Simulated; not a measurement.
# Nudged elastic band, with input and output: GaH₃O

The run: nudged elastic band of GaH₃O. Method and program: UHF/def2-SVPD.

One setting was made poor on purpose. It belongs to a series of runs on one base structure; here: band between the two ends. Figures and captions count atoms from 1; the log counts them from 0 in places.

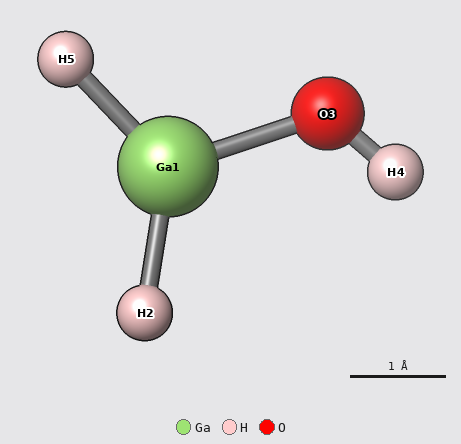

**Figure 1.** The structure as given in the input (ball-and-stick view, seen on its broad side; atoms are numbered from 1 in the order of the input). Sticks mark near contacts. Bond lengths as drawn: Ga–H 1.56 to 1.57 Å, Ga–O 1.79 Å and H–O 0.94 Å.

## The input
```yaml
crystal:
  periodic: [false, false, false]
  atoms:
    - { symbol: Ga, position_ang: [-0.356673, 0.318822, 0.279403] }
    - { symbol: H, position_ang: [-1.526314, 0.466809, -0.756342] }
    - { symbol: O, position_ang: [1.063448, -0.656998, -0.193362] }
    - { symbol: H, position_ang: [1.102501, -1.066299, -1.040628] }
    - { symbol: H, position_ang: [-0.282962, 0.937665, 1.710929] }
magnetization:
  spin_polarized: true
basis:
  gaussian: { orbitals: def2-SVPD }
hamiltonian:
  xc: hf
neb:
  order_check: false
  images: 2
  f_tol: 0.03
  max_iterations: 60
  climbing: false
  final_atoms:
    - { symbol: Ga, position_ang: [0.55901621, 0.29084424, 1.28565899] }
    - { symbol: H, position_ang: [-1.2066238, -0.26887824, -1.98663397] }
    - { symbol: O, position_ang: [1.63294549, -0.65032297, 0.49159669] }
    - { symbol: H, position_ang: [-0.53301596, -0.54200002, -1.80688096] }
    - { symbol: H, position_ang: [-0.45232194, 1.17035599, 2.01625925] }
  initial_path:
    images:
      - { positions_ang: [[-0.356673, 0.318822, 0.279403], [-1.526314, 0.466809, -0.756342], [1.063448, -0.656998, -0.193362], [1.102501, -1.066299, -1.040628], [-0.282962, 0.937665, 1.710929]] }
      - { positions_ang: [[-0.0513574, 0.26471613, 0.51785638], [-1.05007017, 0.09733805, -1.00802069], [1.09242218, -0.70341622, -0.2607561], [0.4174711, -0.69637658, -1.03122664], [-0.40846572, 1.03773762, 1.78214705]] }
      - { positions_ang: [[0.25387234, 0.25539021, 0.85327505], [-0.94350677, -0.14789103, -1.41811801], [1.28225468, -0.70119121, -0.03243654], [-0.12770122, -0.52161026, -1.2866443], [-0.46491903, 1.11530129, 1.8839238]] }
      - { positions_ang: [[0.55901621, 0.29084424, 1.28565899], [-1.2066238, -0.26887824, -1.98663397], [1.63294549, -0.65032297, 0.49159669], [-0.53301596, -0.54200002, -1.80688096], [-0.45232194, 1.17035599, 2.01625925]] }
```

Machine: 2 threads of Arm Neoverse N1, 16 GiB of memory available, shared host.

Launch command:
```bash
dft run input.yaml --threads 2 --pin off --max-ram 3072MiB --backend cpu --events-out ev --progress --plain --runs-dir out
```

## The program's output
```
Engine: dft, aarch64-unknown-linux-gnu
Functional definition: HF
  exchange = exact_x
  correlation = 0
872 factors; integrals over basis functions are off by at most 3.1e-4 eV
mean field evaluation 1: about -54408.1481 eV, gradient 2.7e1 eV
mean field evaluation 2: about -54408.1650 eV, gradient 2.7e1 eV
mean field evaluation 4: about -54411.0525 eV, gradient 1.5e0 eV
mean field evaluation 8: about -54411.0742 eV, gradient 4.6e-4 eV
mean field -54411.07424758 eV, -1999.5700974478 hartree, gradient 1.5e-5 eV, S^2 0.000000; 0 other end points of the search recorded, 0 dependent functions left out
the calculation of the forces begins
reference -54411.07424758 eV, -1999.5700974478 hartree; 21, 21 occupied and 64, 64 virtual orbitals, 872 factors
863 factors; integrals over basis functions are off by at most 1.2e-3 eV
mean field evaluation 16: about -54408.0538 eV, gradient 5.0e-1 eV
mean field evaluation 32: about -54407.1752 eV, gradient 4.6e0 eV
mean field evaluation 64: about -54405.7906 eV, gradient 9.3e0 eV
mean field evaluation 96: about -54408.0567 eV, gradient 7.0e-5 eV
mean field -54408.05668877 eV, -1999.4592042068 hartree, gradient 2.7e-5 eV, S^2 0.000000; 1 other end points of the search recorded, 0 dependent functions left out
[... from here on the field's lines of each further geometry are left out, up to the last ...]
NEB iter   1: max|band force component| = 3.019e0 eV/Å  barrier→ = 3.6551 eV  barrier← = 0.6375 eV  Δτ_max = 0.2000 Å  (307 SCF iters)
NEB iter   2: max|band force component| = 1.977e0 eV/Å  barrier→ = 3.2955 eV  barrier← = 0.2779 eV  Δτ_max = 0.1831 Å  (74 SCF iters)
NEB iter   3: max|band force component| = 4.835e-1 eV/Å  barrier→ = 3.1641 eV  barrier← = 0.1466 eV  Δτ_max = 0.2000 Å  (73 SCF iters)
NEB iter   4: max|band force component| = 4.769e-1 eV/Å  barrier→ = 3.1157 eV  barrier← = 0.0981 eV  Δτ_max = 0.1010 Å  (71 SCF iters)
NEB iter   5: max|band force component| = 5.816e-1 eV/Å  barrier→ = 3.1001 eV  barrier← = 0.0825 eV  Δτ_max = 0.0508 Å  (74 SCF iters)
NEB iter   6: max|band force component| = 3.735e-1 eV/Å  barrier→ = 3.0974 eV  barrier← = 0.0798 eV  Δτ_max = 0.0179 Å  (74 SCF iters)
NEB iter   7: max|band force component| = 1.163e-1 eV/Å  barrier→ = 3.0956 eV  barrier← = 0.0781 eV  Δτ_max = 0.0055 Å  (72 SCF iters)
the calculation of the forces begins
reference -54408.10981741 eV, -1999.4611566486 hartree; 21, 21 occupied and 64, 64 virtual orbitals, 872 factors
872 factors; integrals over basis functions are off by at most 1.2e-3 eV
mean field evaluation 320: about -54407.9701 eV, gradient 3.4e-1 eV
mean field evaluation 352: about -54404.8975 eV, gradient 2.1e0 eV
mean field -54407.97875530 eV, -1999.4563402048 hartree, gradient 1.8e-5 eV, S^2 0.000000; 1 other end points of the search recorded, 0 dependent functions left out
the calculation of the forces begins
reference -54407.97875530 eV, -1999.4563402048 hartree; 21, 21 occupied and 64, 64 virtual orbitals, 872 factors
NEB iter   8: max|band force component| = 1.843e-2 eV/Å  barrier→ = 3.0955 eV  barrier← = 0.0779 eV  Δτ_max = 0.0000 Å  (232 SCF iters)
```

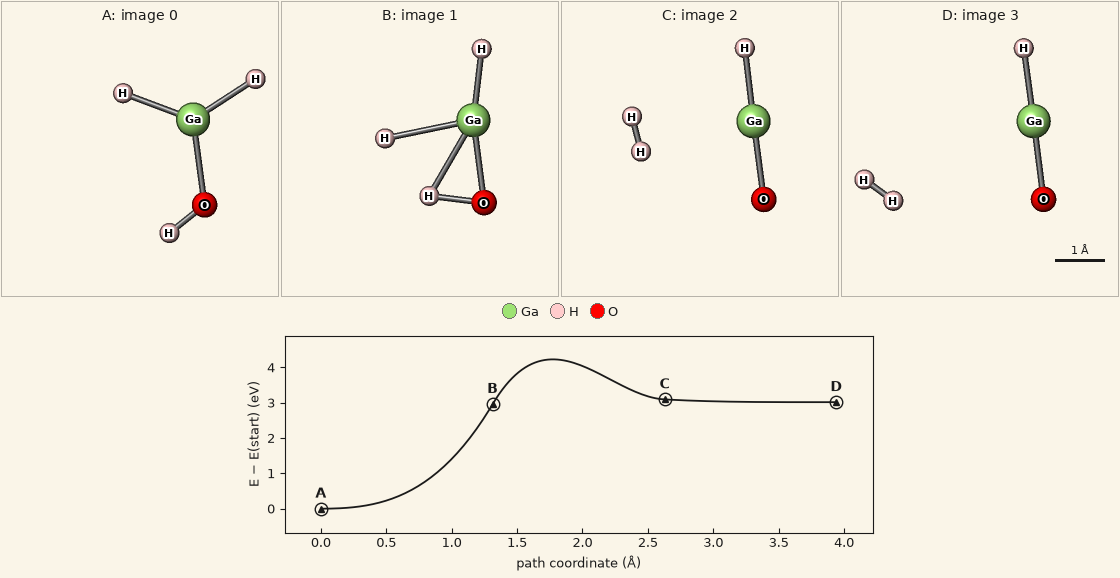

**Figure 2.** Images of the last band (counted from 0; ball-and-stick, seen at a tilt) above the energy along the path; the line is a cubic interpolation that uses the forces. The highest image is number 2, 3.095 eV above the start and 0.078 eV above the end; the end lies 3.018 eV above the start. The path is 3.94 Å long. The band converged in 8 iterations.

```
Total energy: -54407.97875530 eV, -1999.4563402048 hartree
Atom 0 at     0.485771     0.130392     0.847951 Å, force     0.040842     0.022691     0.098630 eV/Å
Atom 1 at    -1.077208     0.037674    -1.174357 Å, force    -0.042515    -0.041734    -0.138364 eV/Å
Atom 2 at     1.718529    -0.788026     0.285229 Å, force     0.052822    -0.001508     0.057668 eV/Å
Atom 3 at    -0.471580    -0.369797    -1.348753 Å, force    -0.095207     0.005410    -0.100854 eV/Å
Atom 4 at    -0.655512     0.989756     1.389930 Å, force     0.044057     0.015141     0.082921 eV/Å
Dipole moment:    -0.960529     0.662036     0.321848 e Å
this run last wrote the band of iteration 8 to [file]
```

## The last band as extended XYZ (Å, eV, eV/Å)
```
5
Properties=species:S:1:pos:R:3:forces:R:3 image=0 energy=-54411.07425
Ga   -0.3567    0.3188    0.2794    0.0051  -0.0049  -0.0026
H    -1.5263    0.4668   -0.7563   -0.0003   0.0015   0.0019
O     1.0634   -0.6570   -0.1934   -0.0020   0.0033   0.0023
H     1.1025   -1.0663   -1.0406   -0.0002  -0.0016  -0.0022
H    -0.2830    0.9377    1.7109   -0.0026   0.0017   0.0006
5
Properties=species:S:1:pos:R:3:forces:R:3 image=1 energy=-54408.10982
Ga    0.1116    0.2165    0.5975   -2.3502   0.6142  -1.3750
H    -1.0289    0.1292   -0.9123    0.5123   0.3324   1.3064
O     1.1883   -0.7775   -0.3106   -3.0631   0.2426  -3.0430
H     0.2822   -0.6168   -1.0145    4.6602  -1.6229   1.8935
H    -0.5533    1.0486    1.6398    0.2408   0.4337   1.2180
5
Properties=species:S:1:pos:R:3:forces:R:3 image=2 energy=-54407.97875
Ga    0.4858    0.1304    0.8480    0.0408   0.0227   0.0986
H    -1.0772    0.0377   -1.1744   -0.0425  -0.0417  -0.1384
O     1.7185   -0.7880    0.2852    0.0528  -0.0015   0.0577
H    -0.4716   -0.3698   -1.3488   -0.0952   0.0054  -0.1009
H    -0.6555    0.9898    1.3899    0.0441   0.0151   0.0829
5
Properties=species:S:1:pos:R:3:forces:R:3 image=3 energy=-54408.05669
Ga    0.5590    0.2908    1.2857   -0.0071  -0.0055  -0.0242
H    -1.2066   -0.2689   -1.9866   -0.0075   0.0020  -0.0056
O     1.6329   -0.6503    0.4916    0.0071  -0.0024   0.0045
H    -0.5330   -0.5420   -1.8069    0.0093  -0.0035   0.0047
H    -0.4523    1.1704    2.0163   -0.0018   0.0094   0.0206
```

## Summary

| quantity | value |
| --- | --- |
| outcome | converged |
| highest image above the start | 3.095 eV |
| highest image above the end | 0.078 eV |
| wall time | 41 s (CPU time 76 s) |
| peak memory | 0.2 GiB |

## Remarks

A deliberately poor setting: few images. Whether the highest image is a saddle point, and of what order, was not checked.
